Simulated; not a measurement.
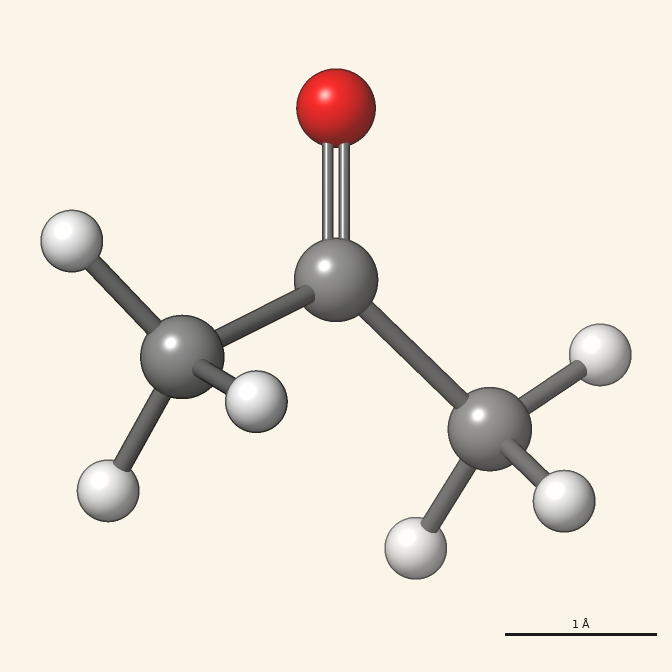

The picture shows a molecular structure as a ball-and-stick model. Colours: carbon grey, oxygen red, hydrogen white.

The computed structure is the end point of a PBE0-D4/def2-TZVP optimisation.

**Which formula does it have?**

C3H6O, 10 atoms: 3 carbon, 6 hydrogen and 1 oxygen.

**Count the bonded pairs by element.**

6 C–H, 2 C–C, 1 C–O.

More results for the same structure follow; atom numbers are the same in all pictures, views and colours differ.

### Geometry

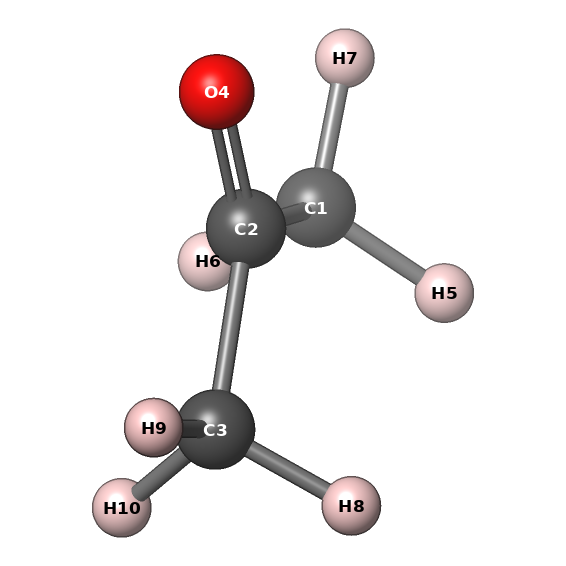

C1 lies behind C2. The molecule seen a little off the C2–C1 bond, C2 in front. Atoms fade into the background with distance from the viewer.

**What is the torsion angle O4–C2–C1–H5? The sign is positive where the front bond must turn clockwise to cover the back bond.**

127°, anticlinal.

### Vibrations

Harmonic vibrations computed with RKS PBE0-D4/def2-TZVP at a stationary point of the same level.

**How many vibrational modes are there, and where do they lie?**

24 modes: 44, 133, 378, 490, 537, 805, 873, 889, 1079, 1115, 1245, 1375, 1385, 1449, 1454, 1460, 1478, 1827, 3049, 3055, 3115, 3121, 3172, 3173 cm⁻¹.

### Levels of theory compared

Program: an electronic-structure code.

Tabulate HOMO–LUMO gap (eV) at these levels: B97M-V/def2-TZVPP; HSE06-D4/def2-TZVPP; PBE-D4/def2-TZVPP; PBE0-D4/def2-QZVPP; PBE0-D4/def2-SVP; PBE0-D4/def2-TZVPP; SPW92 (LDA)/def2-TZVPP; r2SCAN-D4/def2-TZVPP; r2SCAN0-D4/def2-TZVPP; r2SCANh-D4/def2-TZVPP; ωB97M-V/def2-SVP; ωB97X-V/def2-TZVPP.

```tsv
level	HOMO–LUMO gap (eV)
B97M-V/def2-TZVPP	4.96
HSE06-D4/def2-TZVPP	6.10
PBE-D4/def2-TZVPP	4.09
PBE0-D4/def2-QZVPP	6.86
PBE0-D4/def2-SVP	6.93
PBE0-D4/def2-TZVPP	6.90
SPW92 (LDA)/def2-TZVPP	4.02
r2SCAN-D4/def2-TZVPP	4.67
r2SCAN0-D4/def2-TZVPP	7.28
r2SCANh-D4/def2-TZVPP	5.71
ωB97M-V/def2-SVP	11.69
ωB97X-V/def2-TZVPP	11.77
```

### Charges

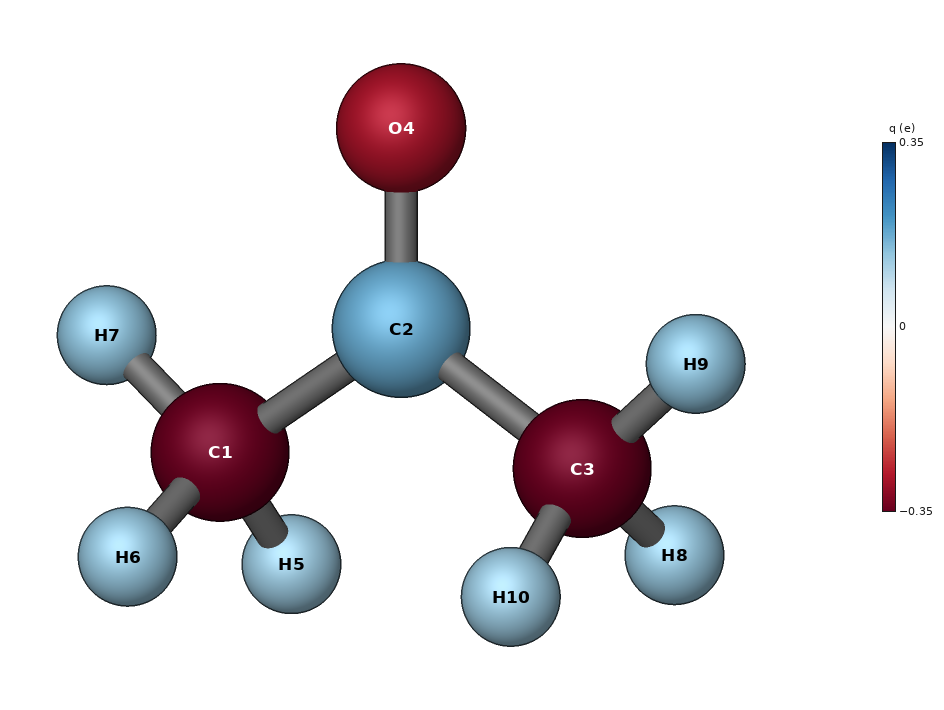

Atoms are coloured by their Mulliken charges. Method: RKS PBE0-D4/def2-TZVP.

**Which atom carries the highest charge (most positive or least negative)?**

C2 (0.18 e).

**And the lowest?**

C1, C3 (−0.35 e).

Give the Mulliken charges atom by atom.

```
atom  value (e)
  C1      −0.35
  C2       0.18
  C3      −0.35
  O4      −0.29
  H5       0.13
  H6       0.13
  H7       0.14
  H8       0.13
  H9       0.14
 H10       0.13
```

Mulliken values depend strongly on the basis set and can even reverse the polarity of a bond.

Time and hardware: 13 of the runs behind this (inputs of 10 atoms) took 1.2 s to 2.3 min of wall time each (median 6 s), on 2 threads (processor not recorded). Among them: PBE0-D4/def2-SVP single point, 1.2 s; PBE0-D4/def2-TZVPP single point, 3.1 s; r2SCAN-D4/def2-TZVPP single point, 6 s; PBE0-D4/def2-QZVPP single point, 8 s; B97M-V/def2-TZVPP single point, 11 s; PBE0-D4/def2-TZVP vibrational analysis, 2.3 min. Each time covers all that its run computed. The program was a development build.
